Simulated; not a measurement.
# Phonon sideband

A model of a colour centre with displaced harmonic modes; the modes are chosen for illustration and stand for no material. The left panel shows one vibration and how strongly an electronic transition excites it, the right one the spectrum that follows at 4 K. The transition without any vibration lies at 6.429 eV (dashed).

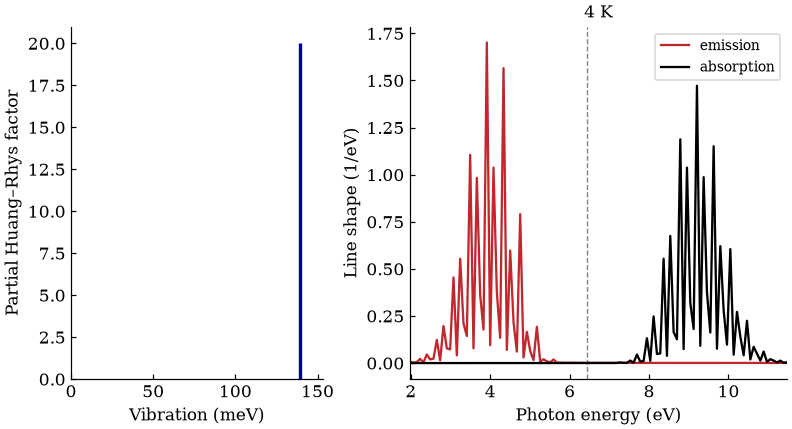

The Huang–Rhys factor is 20.00, the mean number of quanta that the transition leaves behind at low temperature, and the relaxation energy 2.79 eV. At absolute zero the zero-phonon line has a share exp(−20.00) = 2.1 × 10⁻⁹ of the line shape, before the factor of the photon energy that emission and absorption add, so the spectrum is all sideband. Emission peaks at 3.914 eV and absorption at 9.206 eV, on either side of the zero-phonon line.

Unless a measurement is named, the values are calculated.

Cost of the run (sum-sidebands (post-processing)): 3 s of wall time on 1 thread of Arm Neoverse N1, shared host.
